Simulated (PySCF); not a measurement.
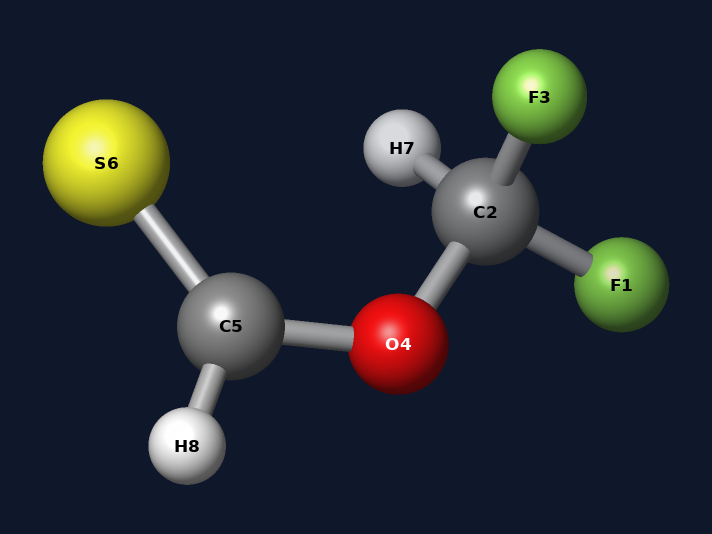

Computed geometry: PBE0-D3(BJ)/def2-SVP optimisation. No frequency run is at hand to confirm it as a minimum. Method: B3LYP/pcJ-1 indirect spin-spin coupling, non-relativistic, gas phase (PySCF 2.14.0). Isotopes: 13C, 19F, 1H, 17O, 33S.

Give the spin–spin coupling constants of these pairs, with the number of bonds between them: F1/C2, C2/F3, C2/O4, C5/H8, C5/S6, F1/F3, F1/O4, F1/H7, F3/O4, O4/H8, F1/C5, F3/C5, C5/H7.

```csv
pair,bonds apart,J (Hz)
"F1, C2",1,−322.3
"C2, F3",1,−340.3
"C2, O4",1,18.3
"C5, H8",1,219.4
"C5, S6",1,−37.0
"F1, F3",2,126.1
"F1, O4",2,−50.8
"F1, H7",2,75.6
"F3, O4",2,−16.2
"O4, H8",2,−31.1
"F1, C5",3,7.9
"F3, C5",3,−1.2
"C5, H7",3,2.8
```

Density functionals are unreliable for couplings to fluorine, so those rows may be far off.

Run time: the B3LYP/pcJ-1 indirect spin-spin coupling run behind this (8 atoms in its input) took 29 s (wall time) on one thread (processor not recorded).
